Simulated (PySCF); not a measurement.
## Run report: C$_{4}$H$_{6}$F$_{2}$O, NMR shielding calculation

The run: NMR shielding calculation of C$_{4}$H$_{6}$F$_{2}$O. Method and program: GIAO PBE0/pcSseg-1 NMR shielding, non-relativistic, gas phase (PySCF 2.14.0).

The geometry comes from this level: GFN2-xTB, MD frame at 250 fs, 200 K. It belongs to a series of runs on one base structure; here: MD frame at 250 fs, 200 K. Figures and captions count atoms from 1; the log counts them from 0 in places.

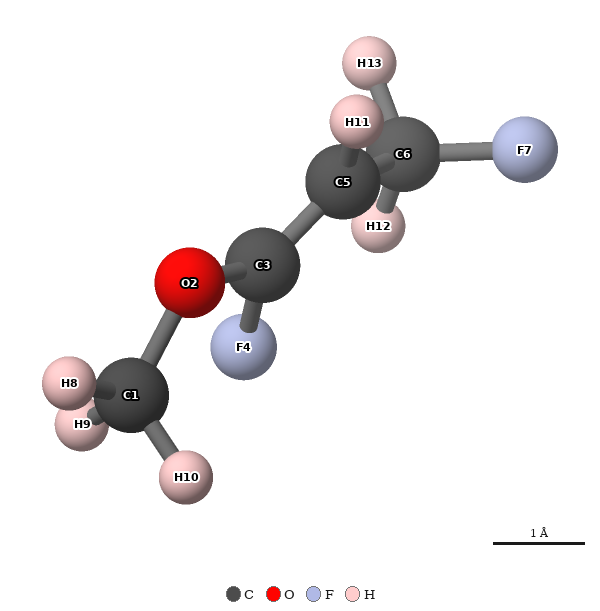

*The structure as given in the input (ball-and-stick view, seen at a tilt; atoms are numbered from 1 in the order of the input).*

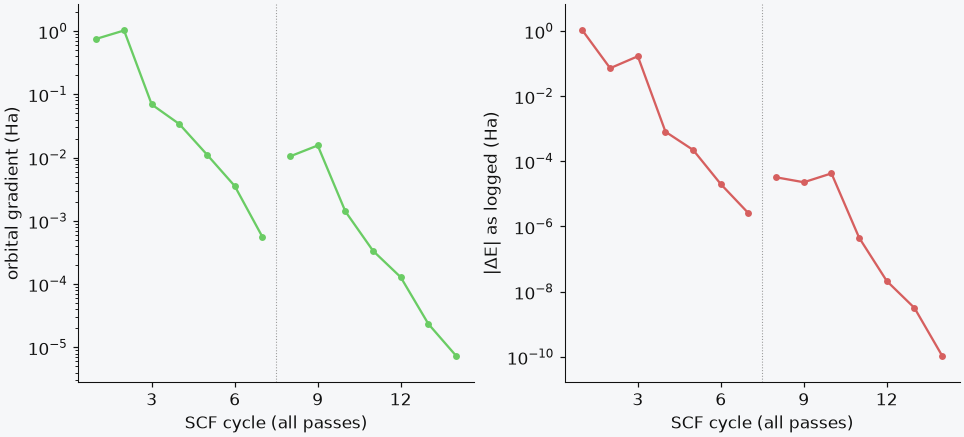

*Convergence of the self-consistent field: orbital gradient and size of the energy change against the SCF cycle. The dotted line marks the change from a coarse to the final integration grid.*

The first 7 cycles use a coarse grid, the final grid takes over at cycle 8, and the field converges after 14 cycles in all.

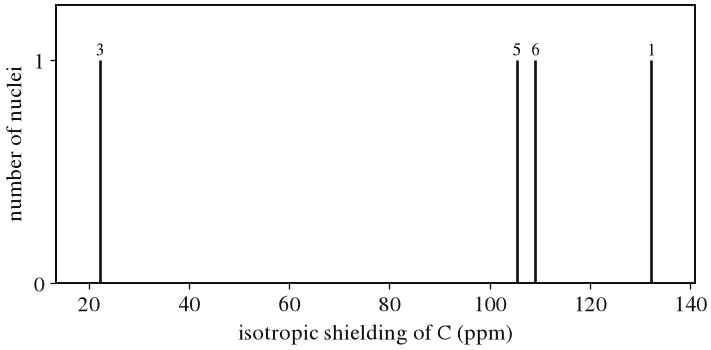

*Isotropic shieldings of the carbon nuclei in this fixed geometry, labelled by atom number; shielding grows to the right, so chemical shift grows to the left.*

The least shielded is C3 (22.3 ppm), the most shielded C1 (132.2 ppm).

These pictures come from the run below.

## Input file
```
{"job": {"kind": "nmr", "xc": "PBE0", "basis": "pcSseg-1", "pop": false}, "charge": 0, "multiplicity": 1}
C     -2.599200    -0.008500     0.681200
O     -1.387100     0.702900     0.639200
C     -0.349900     0.073100     0.174000
F     -0.695500    -1.063100    -0.558200
C      0.917800     0.366800     0.212400
C      2.001800    -0.268300    -0.598900
F      3.051400    -0.703400     0.125600
H     -3.328700     0.777700     1.023900
H     -2.933900    -0.474600    -0.235400
H     -2.705000    -0.848300     1.410100
H      1.132100     1.263100     0.854600
H      1.558100    -1.124900    -1.108000
H      2.348200     0.547700    -1.262600
```

The first line tells a small driver script what to run in PySCF; the rest is the geometry in Å.

Command:
```bash
OMP_NUM_THREADS=1 python <driver script> task.json out
```

## The program's output
```
coarse grid: 11328 points
cycle   1  E = -430.2271818777  dE =  1.035e+00  |g| = 7.540e-01  |ddm| = 3.110e+00
cycle   2  E = -430.1552316395  dE =  7.195e-02  |g| = 1.022e+00  |ddm| = 1.065e+00
cycle   3  E = -430.3225396431  dE = -1.673e-01  |g| = 6.912e-02  |ddm| = 6.508e-01
cycle   4  E = -430.3233468687  dE = -8.072e-04  |g| = 3.384e-02  |ddm| = 8.189e-02
cycle   5  E = -430.3235698722  dE = -2.230e-04  |g| = 1.111e-02  |ddm| = 3.270e-02
cycle   6  E = -430.3235898267  dE = -1.995e-05  |g| = 3.556e-03  |ddm| = 8.299e-03
cycle   7  E = -430.3235923770  dE = -2.550e-06  |g| = 5.589e-04  |ddm| = 2.691e-03
final grid: 111480 points
cycle   8  E = -430.3893616583  dE = -3.231e-05  |g| = 1.046e-02  |ddm| = 2.321e-02
cycle   9  E = -430.3893388667  dE =  2.279e-05  |g| = 1.555e-02  |ddm| = 1.445e-02
cycle  10  E = -430.3893814883  dE = -4.262e-05  |g| = 1.408e-03  |ddm| = 9.098e-03
cycle  11  E = -430.3893819404  dE = -4.521e-07  |g| = 3.361e-04  |ddm| = 1.299e-03
cycle  12  E = -430.3893819616  dE = -2.121e-08  |g| = 1.287e-04  |ddm| = 3.299e-04
cycle  13  E = -430.3893819648  dE = -3.167e-09  |g| = 2.349e-05  |ddm| = 9.721e-05
cycle  14  E = -430.3893819649  dE = -1.082e-10  |g| = 7.379e-06  |ddm| = 2.459e-05
converged SCF energy = -430.3893819649

GIAO shielding tensors (ppm)
atom      isotropic    diamagn.    paramagn.     s11        s22        s33       span
  0 C      132.153     238.961    -106.808     98.636    114.019    183.803     85.168
  1 O      245.630     396.119    -150.489    181.743    249.648    305.498    123.755
  2 C       22.277     255.539    -233.262    -62.921     52.921     76.831    139.752
  3 F      265.062     478.807    -213.745    174.097    294.305    326.784    152.687
  4 C      105.344     257.191    -151.848     43.091    121.825    151.115    108.025
  5 C      109.049     242.054    -133.005     70.531     91.429    165.187     94.656
  6 F      422.024     467.748     -45.723    400.254    411.494    454.325     54.070
  7 H       27.202      25.625       1.577     22.921     25.169     33.516     10.596
  8 H       27.620      28.486      -0.866     23.848     25.768     33.243      9.395
  9 H       27.582      27.074       0.508     24.266     24.834     33.646      9.381
 10 H       26.805      30.278      -3.473     23.310     27.819     29.285      5.976
 11 H       26.105      29.025      -2.921     20.996     27.021     30.297      9.302
 12 H       26.114      27.228      -1.115     20.692     27.698     29.952      9.260
```

## Summary

- outcome: converged
- total energy: −430.389382 hartree
- HOMO: −6.98 eV
- LUMO: 0.75 eV
- dipole moment: 2.98 D
- isotropic shielding, C: 22.3 to 132.2 ppm
- isotropic shielding, O: 245.6 ppm
- isotropic shielding, F: 265.1 to 422.0 ppm
- isotropic shielding, H: 26.1 to 27.6 ppm
- hardware: 1 CPU thread, shared host
- wall time: 32 s
- peak memory: 0.7 GiB

Hardware used: one thread of Intel Xeon at 2.5 GHz. The machine was shared with other jobs.
